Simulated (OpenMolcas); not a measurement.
## Ce³⁺ complex: multiconfigurational calculation

- system: Ce³⁺ with 8 ligands (F; cube, 2.473 Å), embedded in SrF2 by model potentials and point charges, whose field is part of the energies.
- method: state-averaged SS-CASPT2, IPEA shift 0.25, imaginary shift 0.1 hartree, closed shells 5s 5p of the metal and the valence shells of the ligands correlated, active space 1 electron in the shell 4f, basis ANO-RCC-VDZP on the metal and ANO-RCC-VDZP on the ligands, DKH2 scalar Hamiltonian, spin-orbit coupling by RASSI with atomic mean-field integrals (OpenMolcas)

**Key numbers**

| quantity | value |
| --- | --- |
| outcome | converged |
| energy of the lowest spin-free term | −9653.81580 hartree |
| energy of the lowest spin-orbit level | −9653.82180 hartree |
| CASPT2 correlation energy | −1.8494 hartree |
| largest spread among components of a term | 16.3 cm⁻¹ |
| lowest reference weight | 0.689 |
| hardware | 1 thread of Arm Neoverse V1, 24 GiB of memory available, shared host |
| wall time | 58 s |
| peak memory | 0.6 GiB |

**Remarks**

Limits: the geometry is set by hand, with no relaxation.

**Input file**
```
&GATEWAY
Basis set
Ce.ANO-RCC-VDZP.
Ce1 0.0 0.0 0.0 Angstrom
End of basis
Basis set
F.ANO-RCC-VDZP.
L1 1.427787 1.427787 1.427787 Angstrom
L2 1.427787 1.427787 -1.427787 Angstrom
L3 1.427787 -1.427787 1.427787 Angstrom
L4 1.427787 -1.427787 -1.427787 Angstrom
End of basis
Basis set
Sr.EMB-AIMP.Pascual.0s.0s.ECP.SrF2.
PseudoCharge
* 21 symmetry-unique lattice sites within 7.6 angstrom
End of basis
Basis set
F.EMB-AIMP.Pascual.0s.0s.ECP.SrF2.
PseudoCharge
* 40 symmetry-unique lattice sites within 7.6 angstrom
End of basis
Symmetry
XYZ
AngMom=0.0 0.0 0.0
AMFI
RICD
XField
1348 Angstrom 0
* Evjen-weighted lattice charges
&SEWARD
&RASSCF
FileOrb=start.orb
Symmetry=2
Spin=2
nActEl=1 0 0
Inactive=35 32
Ras2=0 7
CIRoot=7 7 1
SDav=7
CIMx=300
Iter=150 100
PrWF=0.3
OrbListing=Nothing
MaxOrb=0
LevShft=1.0
>>> COPY $Project.JobIph JOB001
&RASSI
NrOfJobIphs=1 7
1 2 3 4 5 6 7
IphNames
JOB001
EJob
SpinOrbit
DIPRint=1.0
SOCoupling=1000.0
Subsets=2
Property=9
'ANGMOM' 1 'ANGMOM' 2 'ANGMOM' 3 'MLTPL  1' 1 'MLTPL  1' 2 'MLTPL  1' 3
'AMFI' 1 'AMFI' 2 'AMFI' 3
SOProperty=3
'ANGMOM' 1 'ANGMOM' 2 'ANGMOM' 3
>>> COPY JOB001 $Project.JobIph
&CASPT2
Multistate=7 1 2 3 4 5 6 7
NoMult
Frozen=18 13
IPEA=0.25
Imaginary=0.1
MaxIter=60
WThr=0.0 0.3 0.05
PrWF=0.5
NoMix
```

The file start.orb holds starting orbitals from an earlier step. A driver script formed the levels outside the program, from RASSI's spin-orbit matrix and the CASPT2 energies (for multi-state variants, the effective Hamiltonian), averaged over the components of each term or state. The log and the time are those of the CASPT2 step.

Launched with:
```bash
OMP_NUM_THREADS=1 MOLCAS_MEM=2457 MOLCAS_PROJECT=a pymolcas a.inp > a.log  # once for each step of the input, in one work folder
```

**Log (extracts)**
```
--- CASPT2 ---
Orbital specifications:
      -----------------------

      Symmetry species                           1   2
                                                ag  au
      Frozen orbitals                           18  13
      Inactive orbitals                         17  19
      Active orbitals                            0   7
      Secondary orbitals                        57  49
      Deleted orbitals                           0   0
      Number of basis functions                 92  88
Type of calculation                        SS-CASPT2
      Fock operator                              state-specific
      IPEA shift                                 0.25
      Real shift                                 0.00
      Imaginary shift                            0.10
      The input orbitals will be transformed to quasi-canonical
Reference energy:       -9651.9664353890
      E2 (Non-variational):      -1.8481106794
      Shift correction:          -0.0012839502
      E2 (Variational):          -1.8493946296
      Total energy:           -9653.8158300186
      Residual norm:              0.0000001664
      Reference weight:           0.68917
      Contributions to the CASPT2 correlation energy
      Active & Virtual Only:          0.0000000003
      One Inactive Excited:          -0.0307736693
      Two Inactive Excited:          -1.8173370103
Reference energy:       -9651.9664353890
      E2 (Non-variational):      -1.8480372696
      Shift correction:          -0.0012830616
      E2 (Variational):          -1.8493203312
      Total energy:           -9653.8157557202
      Residual norm:              0.0000001598
      Reference weight:           0.68921
      Contributions to the CASPT2 correlation energy
      Active & Virtual Only:          0.0000000002
      One Inactive Excited:          -0.0306601664
      Two Inactive Excited:          -1.8173771035
::    CASPT2 Root  1     Total energy:  -9653.81583002
::    CASPT2 Root  2     Total energy:  -9653.81575572
::    CASPT2 Root  3     Total energy:  -9653.81581482
::    CASPT2 Root  4     Total energy:  -9653.81549644
::    CASPT2 Root  5     Total energy:  -9653.81549052
::    CASPT2 Root  6     Total energy:  -9653.81555388
::    CASPT2 Root  7     Total energy:  -9653.80632296
```

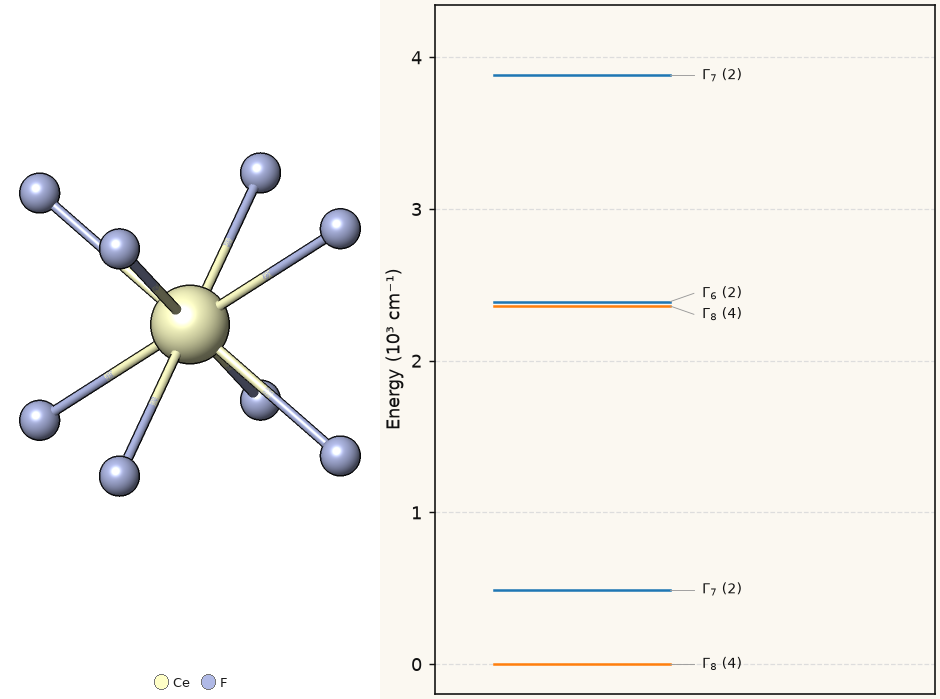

*Ce³⁺ (4f) as a dopant in SrF₂, a cluster with its 8 nearest F⁻ at 2.473 Å (cube) embedded in model potentials and point charges; the geometry was set, not optimised, and its levels. Labels give the representation in O, Td, D4 or D3 as the site allows (double group for half-integer spin) where it could be assigned and, in brackets, the degeneracy; spin-free states, where drawn, share the zero of the spin-orbit levels.*

The ground level is Γ₈, 4-fold degenerate, 100 % from states of spin multiplicity 2, effective J = 2.51, with |mJ| = 1/2 the largest share (50 %). The next level lies at 492 cm⁻¹ (Γ₇). The lowest J multiplet spreads over 492 cm⁻¹.
